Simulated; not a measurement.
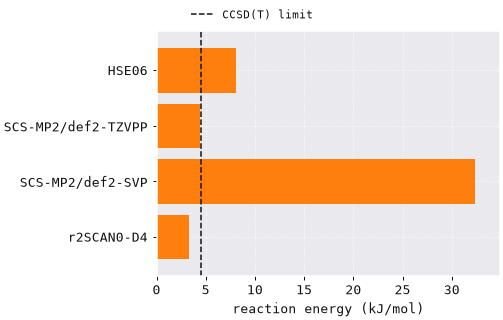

Electronic reaction energy of C₃H₉BO (CC(C)BO) + CH₅NSi (C[Si]N) [singlet] → C₄H₁₁B (CBC(C)C) + SiNH₃O (N[Si]O) [singlet] (SMILES in brackets) at several levels (functionals in def2-TZVPP unless a basis is named), isolated molecules at PBE0-D4 triple-zeta geometries, minima by their frequencies, no zero-point or thermal terms. The line is frozen-core CCSD(T) at the basis limit (MP2 extrapolated from triple and quadruple zeta, plus CCSD(T) less MP2 in a smaller set). No dispersion term is added to HSE06. The distance of SCS-MP2/def2-TZVPP and SCS-MP2/def2-SVP to the limit includes basis error.

### What range do the values span, the line included?

From 3.3 kJ/mol (r2SCAN0-D4) to 32.3 kJ/mol (SCS-MP2/def2-SVP).

### Give the values.

```csv
level,kJ/mol,less CCSD(T) limit
HSE06,8.0,3.5
SCS-MP2/def2-TZVPP,4.4,−0.2
SCS-MP2/def2-SVP,32.3,27.8
r2SCAN0-D4,3.3,−1.3
CCSD(T) limit,4.6,0.0
```

Known limits of this run: one conformer of each flexible molecule.
